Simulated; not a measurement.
```
CELL_PARAMETERS angstrom
3.14413 0.00000 0.00000
0.00000 3.14413 0.00000
0.00000 0.00000 17.87301
ATOMIC_POSITIONS crystal
Ta 0.50000 0.50000 0.29386
Ta 0.00000 0.00000 0.79386
Ta 0.00000 0.00000 0.20614
Ta 0.50000 0.50000 0.70614
Nb 0.50000 0.50000 0.11783
Nb 0.00000 0.00000 0.61783
Nb 0.00000 0.00000 0.38217
Nb 0.50000 0.50000 0.88217
Nb 0.00000 0.00000 0.00000
Nb 0.50000 0.50000 0.50000
B 0.50000 0.50000 0.00000
B 0.00000 0.00000 0.50000
```

Space group I4/mmm; a generated structure, not necessarily the stable one; changed on purpose from its base cell (volume × 0.88, shape and atoms relaxed); computed pressure about 31 GPa in this cell.

Theory: DFT PBE, scalar-relativistic, plane waves, PAW.

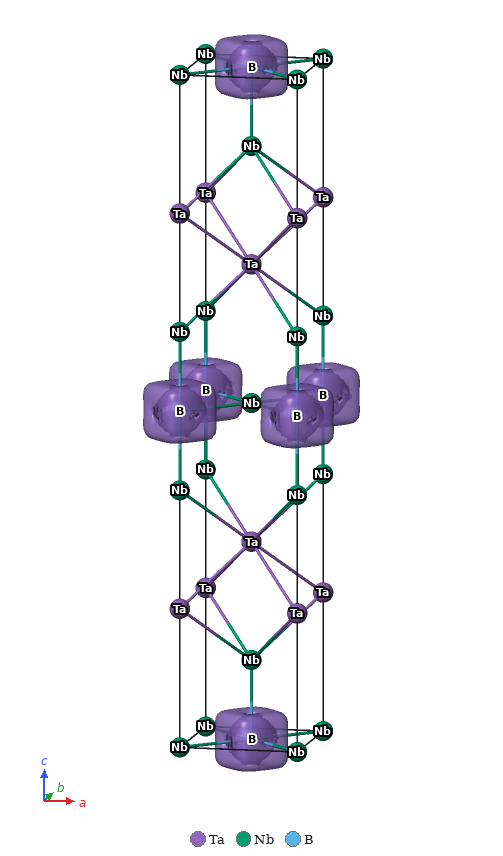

Ta2Nb3B. Isosurface of the ELF at 0.65 (purple), seen slightly off an axis. Only the valence region is drawn (cores and ρ < 0.01 e/Å³ removed). Sticks mark near contacts.

Describe the localisation domains.

The surface consists of two regions wrapped around B (the valence shell of each), counted in one cell of 12 atoms. Any copies at cell faces, edges or corners count once.

Values along some short contacts:
Nb–B (2.11 Å): the ELF peaks at about 0.65 in the valence shell of B, 0.7 Å from its nucleus, and drops to about 0.30 between the two atoms. Ta–Ta (2.72 Å): the ELF is about 0.30 at the midpoint: no localised pair shows between them.

Time and hardware: the PBE fixed-volume relaxation behind this (6 atoms in its input) needed 1.7 min on one thread of Intel Xeon 6975P-C (Granite Rapids), with a peak memory of 0.92 GiB. Command: `dft run input.yaml --threads 1 --pin off --max-ram 2560MiB --backend cpu --events-out ev --progress --plain --runs-dir out`. The host was shared, and the program was a development build.
